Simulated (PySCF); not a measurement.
Excited-state calculation, with input and output: Si2NH7

System: Si2NH7.
Method: TDDFT wB97X-D/def2-SVPD, vertical, gas phase, core orbitals frozen in the response (PySCF 2.14.0).

The geometry comes from this level: PBE0-D3(BJ)/def2-SVP.

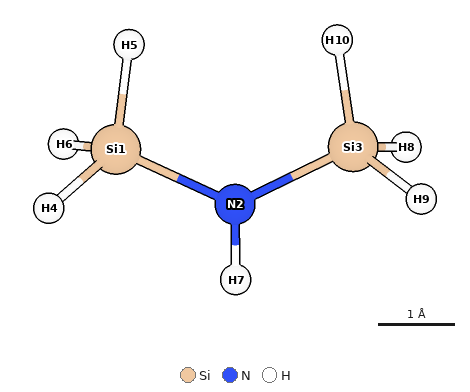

The structure as given in the input (ball-and-stick view, seen at a tilt; atoms are numbered from 1 in the order of the input). Bond lengths as drawn: H–N 1.02 Å, H–Si 1.49 to 1.50 Å and N–Si 1.74 Å.

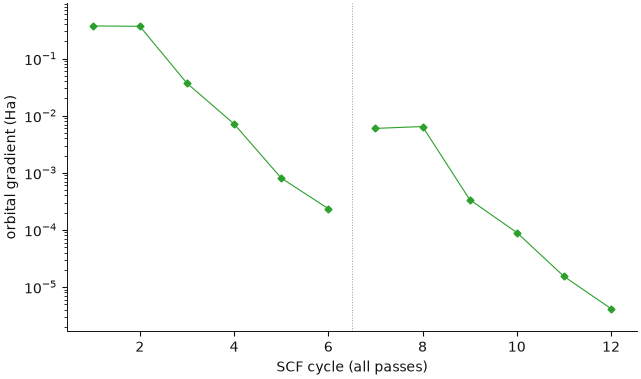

Convergence of the self-consistent field: orbital gradient against the SCF cycle. The dotted line marks the change from a coarse to the final integration grid. The first 6 cycles use a coarse grid, the final grid takes over at cycle 7, and the field converges after 12 cycles in all.

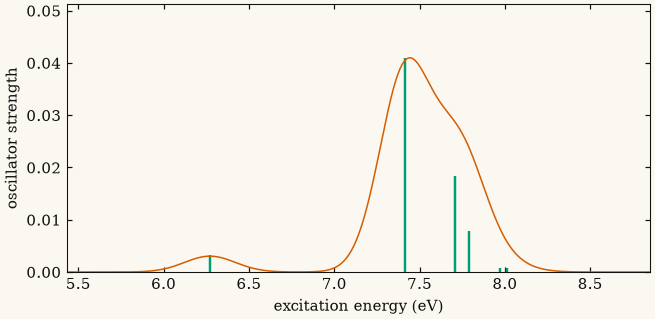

Computed excitations as sticks (degenerate states added up, dark ones marked on the axis), with a Gaussian envelope of 0.35 eV full width at half maximum, scaled to the tallest. Of the 6 states the lowest lies at 6.27 eV (f = 0.003); the strongest line is at 7.41 eV, or 167 nm (f = 0.041).

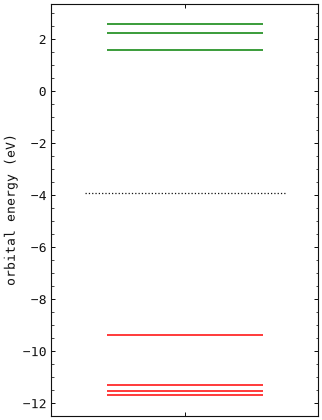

Orbital energies near the frontier; the dotted line parts filled from empty levels, and levels within 0.02 eV of each other stand side by side. Highest filled −9.36 eV, lowest empty 1.57 eV, 10.93 eV apart.

The input that produced these results follows, with the program's output.

Input file
```
{"job": {"kind": "uv", "xc": "wB97X-D", "basis": "def2-SVPD", "dynamic": true, "nstates": 6, "ntriplets": 0}, "charge": 0, "multiplicity": 1}
Si     1.420670    -0.256658     0.333615
N     -0.097959    -0.448004    -0.495609
Si    -1.628031     0.317330    -0.173922
H      2.542497    -0.125777    -0.647591
H      1.324207     0.979329     1.163569
H      1.754601    -1.408948     1.231389
H     -0.116228    -1.177394    -1.204748
H     -2.636679    -0.619638     0.417121
H     -2.226948     0.871945    -1.428035
H     -1.375388     1.424454     0.793679
```

The first line tells a small driver script what to run in PySCF; the rest is the geometry in Å.

Launched with:
```bash
OMP_NUM_THREADS=1 python <driver script> task.json out
```

What the program printed
```
coarse grid: 8656 points
cycle   1  E = -637.6169250672  dE = -1.891e-01  |g| = 3.726e-01  |ddm| = 3.305e+00
cycle   2  E = -637.6210914989  dE = -4.166e-03  |g| = 3.677e-01  |ddm| = 8.322e-01
cycle   3  E = -637.6502956610  dE = -2.920e-02  |g| = 3.698e-02  |ddm| = 3.436e-01
cycle   4  E = -637.6507291512  dE = -4.335e-04  |g| = 7.171e-03  |ddm| = 1.118e-01
cycle   5  E = -637.6507490813  dE = -1.993e-05  |g| = 8.083e-04  |ddm| = 3.118e-02
cycle   6  E = -637.6507496067  dE = -5.254e-07  |g| = 2.348e-04  |ddm| = 5.563e-03
final grid: 72448 points
cycle   7  E = -637.7317552044  dE = -3.431e-05  |g| = 5.987e-03  |ddm| = 9.522e-02
cycle   8  E = -637.7317541974  dE =  1.007e-06  |g| = 6.449e-03  |ddm| = 1.778e-02
cycle   9  E = -637.7317630180  dE = -8.821e-06  |g| = 3.382e-04  |ddm| = 5.441e-03
cycle  10  E = -637.7317630596  dE = -4.157e-08  |g| = 8.973e-05  |ddm| = 1.550e-03
cycle  11  E = -637.7317630632  dE = -3.654e-09  |g| = 1.532e-05  |ddm| = 5.092e-04
cycle  12  E = -637.7317630634  dE = -1.585e-10  |g| = 4.156e-06  |ddm| = 5.033e-05
converged SCF energy = -637.7317630634

Static polarisability (au): isotropic 63.550, principal 58.130 58.635 73.884

Singlet excitations
state   eV       nm        f      main configurations
  1   6.2713    197.7   0.00330   H->L 0.95
  2   7.4133    167.2   0.04099   H->L+1 0.61, H->L+3 0.26
  3   7.7060    160.9   0.01843   H->L+3 0.49, H->L+1 0.17, H->L+2 0.15
  4   7.7904    159.1   0.00790   H->L+5 0.40, H->L+2 0.21, H->L+3 0.21
  5   7.9720    155.5   0.00069   H->L+2 0.36, H->L+5 0.24, H-2->L 0.14
  6   8.0138    154.7   0.00080   H->L+4 0.83
```

Results in brief

- outcome: converged
- total energy: −637.731763 hartree
- HOMO: −9.36 eV
- LUMO: 1.57 eV
- dipole moment: 0.88 D
- mean polarisability: 63.55 a.u.
- lowest excitation: 6.27 eV
- hardware: 1 CPU thread, shared host
- wall time: 13 s
- peak memory: 0.57 GiB

Hardware: one thread of AMD EPYC. The machine was shared with other jobs.
